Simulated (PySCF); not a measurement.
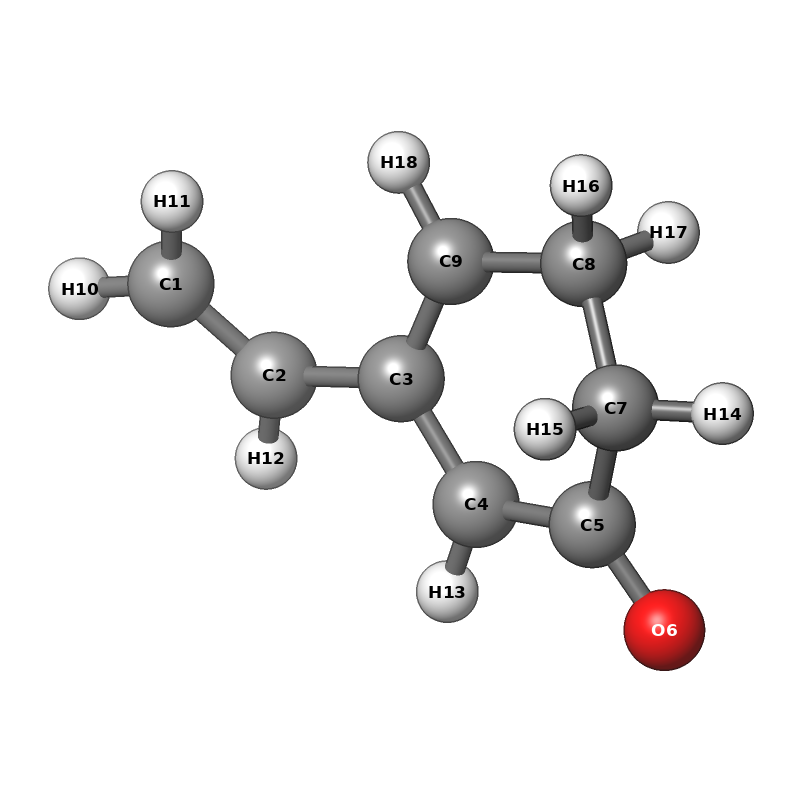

The species is neutral and a spin doublet. The geometry was computed by an optimisation with GFN2-xTB. No frequency run is at hand to confirm it as a minimum. Properties computed with UKS B3LYP, pcH-1 on C H O, non-relativistic (PySCF 2.14.0).

Give the isotropic hyperfine couplings (Fermi-contact term alone) of C1, C2, C3, C4, C5, O6, C7, C8, C9, H10, H11, H12, H13, H14, H15, H16, H17, H18.

| atom | isotope | a_iso (MHz) |
| --- | --- | --- |
| C1 | 13C | −6.5 |
| C2 | 13C | 8.7 |
| C3 | 13C | −41.0 |
| C4 | 13C | 45.2 |
| C5 | 13C | −26.0 |
| O6 | 17O | −12.5 |
| C7 | 13C | 5.3 |
| C8 | 13C | −17.7 |
| C9 | 13C | 50.6 |
| H10 | 1H | 5.4 |
| H11 | 1H | 4.9 |
| H12 | 1H | −5.5 |
| H13 | 1H | −35.5 |
| H14 | 1H | −2.9 |
| H15 | 1H | 4.0 |
| H16 | 1H | 20.8 |
| H17 | 1H | 85.8 |
| H18 | 1H | −38.3 |

Cost: the PySCF run behind this (18 atoms in its input) needed 83 s of wall time on one thread of AMD EPYC 7B13, with a peak memory of 1.1 GiB. The host was shared, so the time is rough.
